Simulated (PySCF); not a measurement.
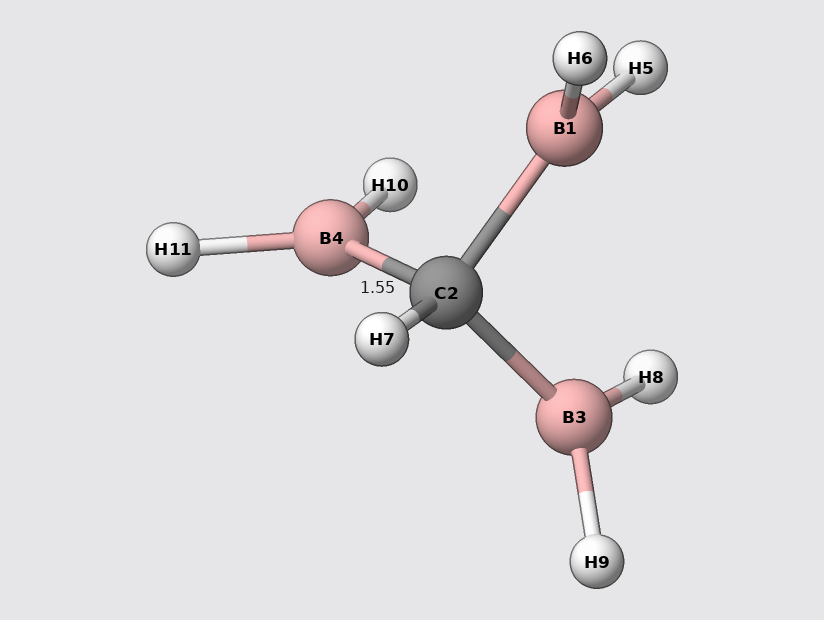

Bond lengths are marked in Å; every bond is drawn as one stick. The computed structure is the end point of a PBE0-D3(BJ)/def2-SVP optimisation. No frequency run is at hand to confirm it as a minimum.

Assign a bond order to each marked bond.

Answer. C2–B4 single.

Give the structure as SMILES.

Answer. BC(B)B

Cost: the PBE0-D3(BJ)/def2-SVP geometry optimisation behind this (11 atoms in its input) took 21 s of wall time on one thread (processor not recorded).
